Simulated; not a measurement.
## The Zr2CO2 MXene monolayer between two gates

Wanted: Fermi level and gate voltage of the Zr2CO2 MXene monolayer as it is charged.

Program: an electronic-structure code. Level of theory: plane-wave DFT, PBE-D3(BJ), built-in PAW. Results are calculated unless marked as measured.

**1. The starting structure**

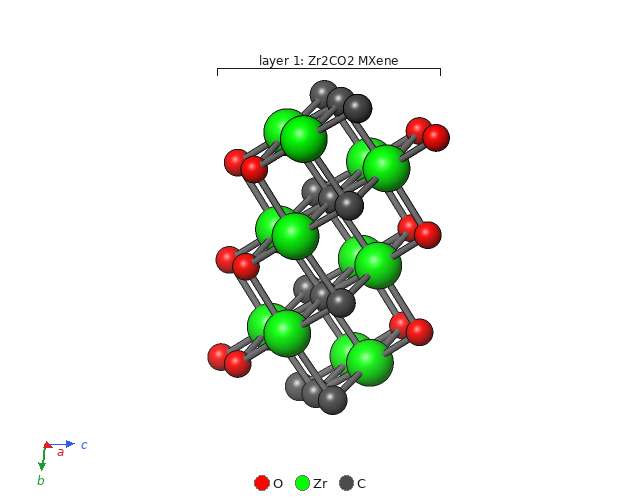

The starting structure, seen from the side, with the c axis across the page (oxygen red, zirconium green, carbon dark grey). 2×3×1 cells are drawn. Some periodic images of atoms are drawn too.

The cell holds 5 atoms: 2 O, 2 Zr and 1 C. Its edges and angles: a = 3.289 Å, b = 3.289 Å, c = 40.953 Å, α = 90.0°, β = 90.0°, γ = 120.0°. Vacuum lies along c.

**2. Relaxing the slab**

The starting cell is a guess, so the in-plane lattice and the atoms are relaxed first, with the slab cut off from its images along the normal.

input.yaml reads:

```yaml
crystal:
  lattice:
    - [3.289, 0.0, 0.0]
    - [-1.6445, 2.848357553, 0.0]
    - [0.0, 0.0, 40.9529467957]
  atoms:
    - { symbol: O, position: [0.3333333333, 0.6666666667, 0.4395288107] }
    - { symbol: Zr, position: [0.6666666667, 0.3333333333, 0.4683111504] }
    - { symbol: C, position: [0.0, 0.0, 0.5] }
    - { symbol: Zr, position: [0.3333333333, 0.6666666667, 0.5316888496] }
    - { symbol: O, position: [0.6666666667, 0.3333333333, 0.5604711893] }
  periodic: [true, true, false]
kpoints:
  mp_grid: { grid: [12, 12, 1] }
hamiltonian:
  xc: pbe
  dispersion: d3bj
scf:
  occupations: { method: fermi_dirac, width: 0.05 }
  convergence: { dr2_threshold: 1.0e-09 }
relax:
  f_tol: 0.004
  max_steps: 90
  cell: {}
output:
  write_potential: true
  write_density: true
  volumetric_format: npy
```

The run is started by

```bash
dft run input.yaml --threads 4 --pin off --max-ram 16384MiB --backend cpu --events-out ev --progress --plain --runs-dir out
```

Numbers of over 12 decimals in the logs are rounded to 6 here.

Log:

```text
Warning: relax.cell: scf.convergence.dr2_threshold = 1e-9 eV is looser than the 2.23622978781e-10 eV advised for a relaxation that steers and ends on the stress (1e-10 eV for each atom of the cell: 5, times the square of relax.cell.stress_2d_tol = 0.05 N/m over 15.0 Å (the atoms' height at the walk's start and 5 Å past either face), 3.344e-2 GPa, over a crystal's default 0.05). What an SCF threshold leaves in a stress goes as its square root, and in the free energy as the threshold itself, and one threshold admits the most on a small cell: [figures from the program's tests cut] Set scf.convergence.dr2_threshold to 2.23622978781e-10 eV or tighter. [rest of the remark cut]
Engine: dft, x86_64-unknown-linux-gnu
Pseudopotentials: kind: paw
Pseudopotential: O, paw, valence charge 6, recommended cutoff 420 eV (normal), O.paw
Pseudopotential: Zr, paw, valence charge 12, recommended cutoff 420 eV (normal), Zr.paw
Pseudopotential: C, paw, valence charge 4, recommended cutoff 420 eV (normal), C.paw
Functional definition: PBE
  parameter kappa = 0.804
  parameter beta = 0.066725
  exchange = pbe_x(kappa = kappa, mu = beta*pi^2/3)
  correlation = pbe_c(beta = beta)
Crystal: 5 atoms, lattice volume = 383.657 Å³
Basis set: ecut = 420 eV, 7625 PW (Γ), exchange–correlation on 48×48×576 points (8 copies of the dense FFT grid, shifted against one another)
Bands: 25, of which v1, the nominal top of the filled ones, is band 20 counted from 1 (19 counted from 0)
Symmetry: 12 space group operations
Space group: P-3m1 (ITA 164), of the structure as read, at distance tolerance 7.3e-5 Å
k-points: 19 of 144
Non-local potential: O, projectors of the file, l = 0: 2, l = 1: 2, l = 2: 1
Non-local potential: Zr, projectors of the file, l = 0: 3, l = 1: 2, l = 2: 2, l = 3: 2
Non-local potential: C, projectors of the file, l = 0: 2, l = 1: 2, l = 2: 1
PAW form: soft (Blöchl's): semilocal exchange-correlation on the pseudo side does not see the compensation charge
PAW one-centre angular grid: O, 110 points (default); XC on 64 Gauss nodes
PAW one-centre angular grid: Zr, 590 points (default); XC on 64 Gauss nodes
PAW one-centre angular grid: C, 110 points (default); XC on 64 Gauss nodes
Initial density: superposition of atomic densities (neutral atoms: chi_scale 0, normalization atom), corrected by the library's trained network
Initial wavefunctions: pseudopotential atomic-orbital guess
Functional: x = pbe(κ = 0.804, μ = 0.219515), c = pbe(β = 0.066725)
SCF iter   1: F=—  HF=-9759.728690 eV  |F-HF|=—  |Δ(HF+E_count)|=         —  Δρ=2.13e-3  dr2=2.29e-2  ethr=1.77e-3  ⟨swp⟩=11.1  Hψ=3379  notcnv=0
preconditioner: auto → Resta (q_TF=auto, 1.872 Å⁻¹)  ε∞=2.1  [insulator: Δε(μ)=0.760 eV  Ē_g=8.987 eV  σ=0.050 eV  W_gap=1.00  n_scr=24 (ndim 8)  ℏωp=9.3 eV  f_vac=0.805  D(μ)=0.00/eV (n_scr^D=0)  ε∞_Penn≈2.1  vacuum switching on, ρ_ref=5.9e-3 e/Å³]
SCF iter   2: F=—  HF=-9759.725420 eV  |F-HF|=—  |Δ(HF+E_count)|=   3.27e-3  Δρ=1.48e-3  dr2=9.15e-3  ethr=5.72e-5  ⟨swp⟩=3.2  Hψ=1238  notcnv=0  defer=10
SCF iter   3: F=—  HF=-9759.724697 eV  |F-HF|=—  |Δ(HF+E_count)|=   7.24e-4  Δρ=7.95e-4  dr2=3.37e-3  ethr=2.29e-5  ⟨swp⟩=2.9  Hψ=849  notcnv=0  defer=10
SCF iter   4: F=—  HF=-9759.724776 eV  |F-HF|=—  |Δ(HF+E_count)|=   7.92e-5  Δρ=3.33e-4  dr2=4.67e-4  ethr=8.42e-6  ⟨swp⟩=2.6  Hψ=739  notcnv=0  defer=10
SCF iter   5: F=—  HF=-9759.725110 eV  |F-HF|=—  |Δ(HF+E_count)|=   3.34e-4  Δρ=1.09e-4  dr2=4.44e-5  ethr=1.17e-6  ⟨swp⟩=2.9  Hψ=916  notcnv=0  defer=10
SCF iter   6: F=—  HF=-9759.725308 eV  |F-HF|=—  |Δ(HF+E_count)|=   1.98e-4  Δρ=3.05e-5  dr2=4.30e-6  ethr=1.11e-7  ⟨swp⟩=3.3  Hψ=969  notcnv=0  defer=10
SCF iter   7: F=—  HF=-9759.725319 eV  |F-HF|=—  |Δ(HF+E_count)|=   1.06e-5  Δρ=5.18e-6  dr2=1.22e-7  ethr=1.07e-8  ⟨swp⟩=3.5  Hψ=960  notcnv=0  defer=10
SCF iter   8: F=—  HF=-9759.725314 eV  |F-HF|=—  |Δ(HF+E_count)|=   4.94e-6  Δρ=1.16e-6  dr2=5.88e-9  ethr=3.04e-10  ⟨swp⟩=3.4  Hψ=1075  notcnv=0  defer=10
SCF iter   9: F=-9759.725314 eV  HF=-9759.725314 eV  |F-HF|=2.91e-11  |Δ(HF+E_count)|=  7.66e-10  Δρ=1.51e-7  dr2=7.03e-11  ethr=2.50e-12  ⟨swp⟩=13.7  Hψ=4364  notcnv=0
SCF 1 converged in 9 iterations: F = -9759.725314 eV  dr2 = 7.03e-11
  greatest PAW one-centre occupation: 0.995 electrons in one spin orbital (limit 2), on the Zr atom at site 3 (counted from 0), in its partial waves of l = 0
relax step   1: F+E_penalty+E_count = -9759.72531409 eV  Δ(F+E_penalty+E_count) = +0.000e0 eV  max|allowed force component| = 4.909e0 eV/Å  Δτ_max = 0.0000 Å  P = -4.155 N/m  Ω = 383.657 Å³  fix = [c, alpha, beta]  reactions: c -0.000 N/m  (9 SCF iters, accepted)
Crystal: 5 atoms, lattice volume = 383.815 Å³
Initial density: handed on by an earlier stage of this run
Initial wavefunctions: those handed on with the density
iter 1 solved again at ethr=1.96e-3 eV; its pass at ethr=3.10e-3 eV (dr2=7.84e-1 eV) is discarded
SCF iter   1: F=—  HF=-9760.748927 eV  |F-HF|=—  |Δ(HF+E_count)|=         —  Δρ=1.31e-2  dr2=7.90e-1  ethr=1.96e-3  ⟨swp⟩=1.2  Hψ=4468  notcnv=0
preconditioner: auto → Resta (q_TF=auto, 1.872 Å⁻¹)  ε∞=1.9  [insulator: Δε(μ)=0.692 eV  Ē_g=9.571 eV  σ=0.050 eV  W_gap=1.00  n_scr=24 (ndim 8)  ℏωp=9.3 eV  f_vac=0.800  D(μ)=0.00/eV (n_scr^D=0)  ε∞_Penn≈1.9  vacuum switching on, ρ_ref=6.6e-3 e/Å³]
SCF iter   2: F=—  HF=-9760.513959 eV  |F-HF|=—  |Δ(HF+E_count)|=   2.35e-1  Δρ=4.98e-3  dr2=1.46e-1  ethr=1.96e-3  ⟨swp⟩=3.2  Hψ=933  notcnv=0
SCF iter   3: F=—  HF=-9760.500989 eV  |F-HF|=—  |Δ(HF+E_count)|=   1.30e-2  Δρ=4.55e-3  dr2=9.04e-2  ethr=3.64e-4  ⟨swp⟩=4.6  Hψ=1162  notcnv=0  defer=1
SCF iter   4: F=—  HF=-9760.485664 eV  |F-HF|=—  |Δ(HF+E_count)|=   1.53e-2  Δρ=1.19e-3  dr2=3.96e-3  ethr=2.26e-4  ⟨swp⟩=2.8  Hψ=940  notcnv=0
SCF iter   5: F=—  HF=-9760.486620 eV  |F-HF|=—  |Δ(HF+E_count)|=   9.55e-4  Δρ=7.25e-4  dr2=2.12e-3  ethr=9.90e-6  ⟨swp⟩=3.4  Hψ=1151  notcnv=0
SCF iter   6: F=—  HF=-9760.486337 eV  |F-HF|=—  |Δ(HF+E_count)|=   2.82e-4  Δρ=2.24e-4  dr2=1.15e-4  ethr=5.30e-6  ⟨swp⟩=2.8  Hψ=765  notcnv=0
SCF iter   7: F=—  HF=-9760.486345 eV  |F-HF|=—  |Δ(HF+E_count)|=   7.31e-6  Δρ=1.14e-4  dr2=4.44e-5  ethr=2.87e-7  ⟨swp⟩=3.2  Hψ=1094  notcnv=0
SCF iter   8: F=—  HF=-9760.486373 eV  |F-HF|=—  |Δ(HF+E_count)|=   2.82e-5  Δρ=3.93e-5  dr2=4.36e-6  ethr=1.11e-7  ⟨swp⟩=3.2  Hψ=906  notcnv=0
SCF iter   9: F=—  HF=-9760.486366 eV  |F-HF|=—  |Δ(HF+E_count)|=   6.70e-6  Δρ=1.13e-5  dr2=4.52e-7  ethr=1.09e-8  ⟨swp⟩=2.5  Hψ=923  notcnv=0
SCF iter  10: F=—  HF=-9760.486368 eV  |F-HF|=—  |Δ(HF+E_count)|=   1.58e-6  Δρ=5.65e-7  dr2=1.58e-9  ethr=1.13e-9  ⟨swp⟩=3.3  Hψ=920  notcnv=0
[...]
SCF iter   3: F=—  HF=-9760.606296 eV  |F-HF|=—  |Δ(HF+E_count)|=   8.78e-3  Δρ=2.92e-3  dr2=3.41e-2  ethr=2.14e-4  ⟨swp⟩=3.1  Hψ=1098  notcnv=0  defer=2
SCF iter   4: F=—  HF=-9760.601989 eV  |F-HF|=—  |Δ(HF+E_count)|=   4.31e-3  Δρ=6.34e-4  dr2=8.76e-4  ethr=8.53e-5  ⟨swp⟩=2.6  Hψ=827  notcnv=0  defer=2
SCF iter   5: F=—  HF=-9760.602263 eV  |F-HF|=—  |Δ(HF+E_count)|=   2.74e-4  Δρ=2.88e-4  dr2=4.07e-4  ethr=2.19e-6  ⟨swp⟩=3.4  Hψ=1064  notcnv=0  defer=2
SCF iter   6: F=—  HF=-9760.602188 eV  |F-HF|=—  |Δ(HF+E_count)|=   7.47e-5  Δρ=9.48e-5  dr2=1.83e-5  ethr=1.02e-6  ⟨swp⟩=2.7  Hψ=781  notcnv=0  defer=2
SCF iter   7: F=—  HF=-9760.602215 eV  |F-HF|=—  |Δ(HF+E_count)|=   2.72e-5  Δρ=2.02e-5  dr2=1.45e-6  ethr=4.58e-8  ⟨swp⟩=3.3  Hψ=1039  notcnv=0  defer=2
SCF iter   8: F=—  HF=-9760.602212 eV  |F-HF|=—  |Δ(HF+E_count)|=   3.67e-6  Δρ=3.44e-6  dr2=3.67e-8  ethr=3.62e-9  ⟨swp⟩=3.6  Hψ=1030  notcnv=0  defer=2
SCF iter   9: F=—  HF=-9760.602212 eV  |F-HF|=—  |Δ(HF+E_count)|=   5.54e-8  Δρ=9.28e-7  dr2=1.54e-9  ethr=9.18e-11  ⟨swp⟩=3.5  Hψ=1031  notcnv=0  defer=2
SCF iter  10: F=-9760.602212 eV  HF=-9760.602212 eV  |F-HF|=9.09e-11  |Δ(HF+E_count)|=   1.68e-9  Δρ=1.53e-7  dr2=9.47e-11  ethr=2.50e-12  ⟨swp⟩=12.2  Hψ=3901  notcnv=0
SCF 3 converged in 10 iterations: F = -9760.602212 eV  dr2 = 9.47e-11
relax step   3: F+E_penalty+E_count = -9760.60221158 eV  Δ(F+E_penalty+E_count) = -1.158e-1 eV  max|allowed force component| = 3.846e-1 eV/Å  Δτ_max = 0.1440 Å  P = -4.353 N/m  Ω = 397.671 Å³  energy of the carried Pulay correction = -6.430e-3 eV  fix = [c, alpha, beta]  reactions: c -0.000 N/m  (10 SCF iters, accepted)
[...]
relax step   4: F+E_penalty+E_count = -9760.69357713 eV  Δ(F+E_penalty+E_count) = -9.137e-2 eV  max|allowed force component| = 1.160e-1 eV/Å  Δτ_max = 0.0965 Å  P = +0.174 N/m  Ω = 383.231 Å³  energy of the carried Pulay correction = +1.991e-4 eV  fix = [c, alpha, beta]  reactions: c +0.000 N/m  (9 SCF iters, accepted)
[...]
relax step   5: F+E_penalty+E_count = -9760.69415701 eV  Δ(F+E_penalty+E_count) = -5.799e-4 eV  max|allowed force component| = 2.840e-3 eV/Å  Δτ_max = 0.0069 Å  P = +0.066 N/m  Ω = 383.953 Å³  energy of the carried Pulay correction = -1.379e-4 eV  fix = [c, alpha, beta]  reactions: c +0.000 N/m  (8 SCF iters, accepted)
[...]
relax step   6: F+E_penalty+E_count = -9760.69409083 eV  Δ(F+E_penalty+E_count) = +6.619e-5 eV  max|allowed force component| = 6.682e-4 eV/Å  Δτ_max = 0.0008 Å  P = +0.000 N/m  Ω = 384.116 Å³  energy of the carried Pulay correction = -2.140e-4 eV  fix = [c, alpha, beta]  reactions: c +0.000 N/m  (6 SCF iters, accepted)
Initial wavefunctions: pseudopotential atomic-orbital guess (no wavefunctions were taken with the density)
iter 1 solved again at ethr=3.33e-8 eV; its pass at ethr=3.10e-3 eV (dr2=1.33e-5 eV) is discarded
SCF iter   1: F=—  HF=-9760.694149 eV  |F-HF|=—  |Δ(HF+E_count)|=         —  Δρ=1.02e-5  dr2=1.46e-8  ethr=3.33e-8  ⟨swp⟩=7.7  Hψ=5959  notcnv=0
preconditioner: auto → Resta (q_TF=auto, 1.871 Å⁻¹)  ε∞=1.9  [insulator: Δε(μ)=0.950 eV  Ē_g=9.550 eV  σ=0.050 eV  W_gap=1.00  n_scr=24 (ndim 8)  ℏωp=9.3 eV  f_vac=0.810  D(μ)=0.00/eV (n_scr^D=0)  ε∞_Penn≈1.9  vacuum switching on, ρ_ref=6.6e-3 e/Å³]
SCF iter   2: F=—  HF=-9760.694260 eV  |F-HF|=—  |Δ(HF+E_count)|=   1.11e-4  Δρ=5.06e-6  dr2=4.06e-9  ethr=3.65e-11  ⟨swp⟩=4.7  Hψ=1483  notcnv=0
SCF iter   3: F=—  HF=-9760.694317 eV  |F-HF|=—  |Δ(HF+E_count)|=   5.67e-5  Δρ=1.28e-6  dr2=3.33e-9  ethr=1.01e-11  ⟨swp⟩=4.2  Hψ=1033  notcnv=0
SCF iter   4: F=-9760.694323 eV  HF=-9760.694322 eV  |F-HF|=3.08e-7  |Δ(HF+E_count)|=   5.73e-6  Δρ=2.41e-7  dr2=1.75e-10  ethr=2.50e-12  ⟨swp⟩=15.7  Hψ=4679  notcnv=0
SCF 7 converged in 4 iterations: F = -9760.694323 eV  dr2 = 1.75e-10
relax step   7: F+E_penalty+E_count = -9760.69432276 eV  Δ(F+E_penalty+E_count) = -2.319e-4 eV  max|allowed force component| = 7.058e-4 eV/Å  Δτ_max = 0.0000 Å  P = +0.012 N/m  Ω = 384.116 Å³  fix = [c, alpha, beta]  reactions: c +0.000 N/m  stress off target by 1.20e-2 N/m on what of the cell is left free  SCF on the basis re-selected at this cell (its energy is not comparable with the rows above)  (4 SCF iters)
basis re-selected at this cell: Δ(F+E_penalty+E_count) = -2.319e-4 eV, ΔP = +0.012 N/m vs the last step (what re-selecting the basis moved, of the pressure what is left beyond the Pulay correction that the steps carried, after the strain that the cell walked since its last selection, with what the two solves' SCF thresholds leave and, on support functions, any second-order correction that the steps lacked; it is no m [...]
WARN: The output density's exchange-correlation potential varies sharply where the density is thin. Do not read a vacuum level from v_tot or v_xc, or from such a field of the output density. On a cell that repeats whose density bears no net charge and no dipole along the vacuum's axis use v_es (v_loc + v_h of the components); under efield.dipole_correction with no amplitude use v_es + v_field, which holds any externa [...]
SCF converged after 4 iterations
Free energy (F): -9760.694323 eV
Harris-Foulkes:  -9760.694322 eV  (|F-HF|=3.08e-7)
Internal energy: -9760.694319 eV  (E = F + TS)
E sigma→0 (E₀):  -9760.694321 eV
Entropy (-TS):   -0.000004 eV (-0.001 meV/atom)
Fermi energy:    -4.929077 eV
--- Per-component energies (eV) ---
  E_band       = -884.289542
  E_kinetic    = 1108.997876
  E_local      = -129180.288754  (includes V_loc(G=0)·N_el)
  E_nonlocal   = 275.555925
  E_hartree    = 63890.440760
  E_xc         = -522.611369
  E_vxc        = -634.398187  (∫ρ·V_xc dr)
  E_paw        = -6320.558619  (= ΣΔE_a)
  E_vpaw       = -235.043778  (= ΣTr[D̂ρ^β])
  E_aug_tail   = 0.004967  (compensation charges beyond the density's cutoff)
  E_ewald      = 60988.817694
  E_disp       = -1.052798  (pairwise vdW)
  E_smearing   = -0.000004  (= −TS)
  E_closure    = 0.000000  (closes the sum)
  Σ components = -9760.694323   (vs F -9760.694323, Δ=0.00e0)
--- Forces (eV/Å), atoms counted from 1 ---
  atom   1  O      0.00000000    -0.00000000    -0.00007094
  atom   2  Zr     0.00000000    -0.00000000    -0.00070583
  atom   3  C      0.00000000     0.00000000     0.00000000
  atom   4  Zr    -0.00000000     0.00000000     0.00070583
  atom   5  O      0.00000000     0.00000000     0.00007094
  max |Σ_I F_I| component: 9.25e-18 eV/Å
--- 2D stress c σ (N/m, compression-positive) ---
        0.012024       0.000000       0.000000
        0.000000       0.012024       0.000000
        0.000000       0.000000       0.000000
  P = ½ c Tr σ = 0.0120 N/m
--- Band table (eV; the first three rows and the last of 19) ---
  k-point 0: bands = [... 16 lower, -9.5417, -6.5698, -5.3792, -5.3792, -3.5129, -3.5129, -3.0907, -2.0911, ... 1 higher]
  k-point 1: bands = [... 16 lower, -9.4290, -6.4448, -5.9210, -5.6368, -3.5233, -3.1921, -2.9866, -2.0514, ... 1 higher]
  k-point 2: bands = [... 16 lower, -9.1912, -6.9147, -6.2855, -6.0677, -3.8435, -2.6631, -2.5442, -1.7993, ... 1 higher]
  k-point 18: bands = [... 16 lower, -9.0088, -7.6591, -7.6332, -7.6332, -3.2063, -2.2778, -2.2778, -1.4564, ... 1 higher]
  the weakly bound empty levels are not read free of the cell's end (no_gap_told)
--- Relaxed structure (6 steps of the walk, 6 accepted, 1 SCFs on fresh bases) ---
  F+E_penalty+E_count = -9760.69432276 eV   max|allowed force component| = 7.058e-4 eV/Å   (the final SCF, on the basis selected at the relaxed cell)
  cell:  # Å, volume = 384.1155 Å³
    - [3.290963, 0.0, 0]
    - [-1.645482, 2.850058, 0]
    - [0, 0, 40.9529467957]
  atoms:
    - { symbol: O, position: [0.333333, 0.666667, 0.443375] }
    - { symbol: Zr, position: [0.666667, 0.333333, 0.465950] }
    - { symbol: C, position: [0, 0, 0.5] }
    - { symbol: Zr, position: [0.333333, 0.666667, 0.534050] }
    - { symbol: O, position: [0.666667, 0.333333, 0.556625] }
```

The job ended after 14 s (4 threads of AMD EPYC 9R14 (Zen 4), shared host; peak memory 0.88 GiB; 53 s of CPU time).

Step by step:

| step | energy less that of the first step (eV) | largest force component (eV/Å) | volume (Å³) |
| --- | --- | --- | --- |
| 1 | 0.0000 | 4.9089 | 383.66 |
| 2 | -0.7611 | 2.2770 | 383.81 |
| 3 | -0.8769 | 0.3846 | 397.67 |
| 4 | -0.9683 | 0.1160 | 383.23 |
| 5 | -0.9688 | 0.0028 | 383.95 |
| 6 | -0.9688 | 0.0007 | 384.12 |
| 7* | -0.9690 | 0.0007 | 384.12 |

Relaxation steps marked * repeat the geometry before them on a plane-wave basis chosen anew for their cell, so energy and pressure can jump there.

Forces are held to the 12 operations that the run works with; a distortion that breaks them can't arise in this run.

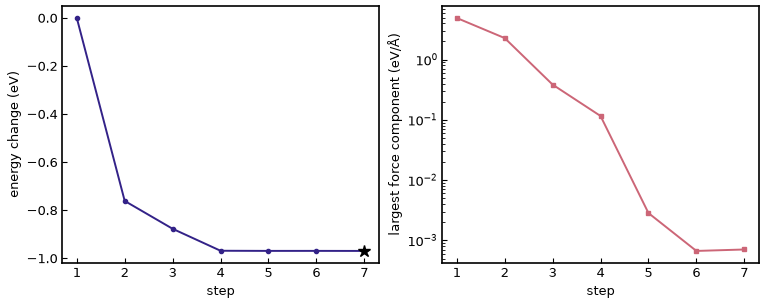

Energy and largest force along the relaxation. Stars mark steps on a basis chosen anew.

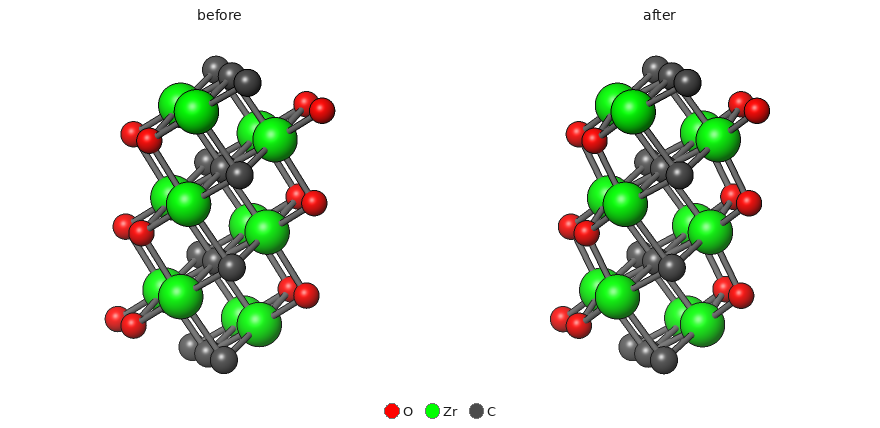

Before and after, at one scale.

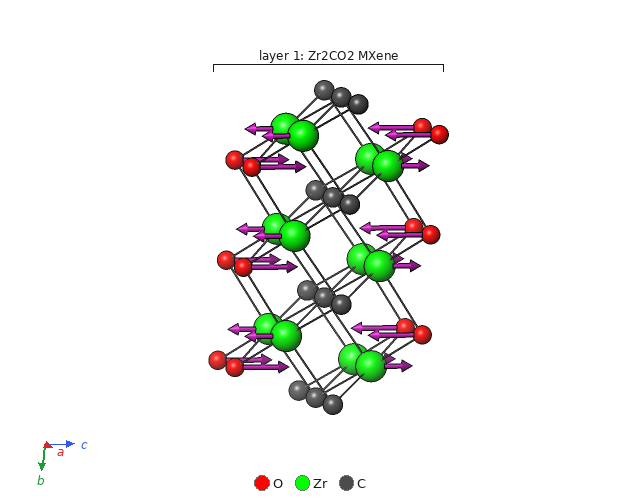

Displacements in the relaxation, exaggerated, measured against the changing cell; the longest in the cell stands for 0.16 Å. 2×3×1 cells are drawn. Some periodic images of atoms are drawn too.

| cell as run | before | after | change |
| --- | --- | --- | --- |
| a (Å) | 3.289 | 3.291 | +0.1 % |
| b (Å) | 3.289 | 3.291 | +0.1 % |

The atoms that moved most (Å, along periodic axes as changes of fractional coordinates times the final cell, across vacuum about the mean position):

| atom | dx | dy | dz | length |
| --- | --- | --- | --- | --- |
| O1 | 0.000 | 0.000 | 0.157 | 0.157 |
| O5 | 0.000 | 0.000 | -0.157 | 0.157 |
| Zr4 | 0.000 | 0.000 | 0.097 | 0.097 |
| Zr2 | 0.000 | 0.000 | -0.097 | 0.097 |

The relaxed structure:

```xyz
5
Lattice="3.2910 0.0000 0.0000 -1.6455 2.8501 0.0000 0.0000 0.0000 40.9529" Properties=species:S:1:pos:R:3
O     0.0000    1.9000   18.1575
Zr    1.6455    0.9500   19.0820
C     0.0000    0.0000   20.4765
Zr    0.0000    1.9000   21.8709
O     1.6455    0.9500   22.7955
```

The lattice constant a goes from 3.289 to 3.291 Å.

(Part 1 of 4 ends here.)

[Logs are printed without paths, hosts, clocks, repeated set-up lines and the standing remarks that a program may print on its own settings, such as how far it seeks lower states.]

[Hosts, paths, dates, database ids (printed as entryN), source tags and the programs' standing remarks are cut or masked in the printed files.]

[Maps of the electrostatic potential energy from the program leave out the sawtooth potential of an applied field or a dipole correction, so their vacuum need not be flat; planar profiles and work functions include it.]
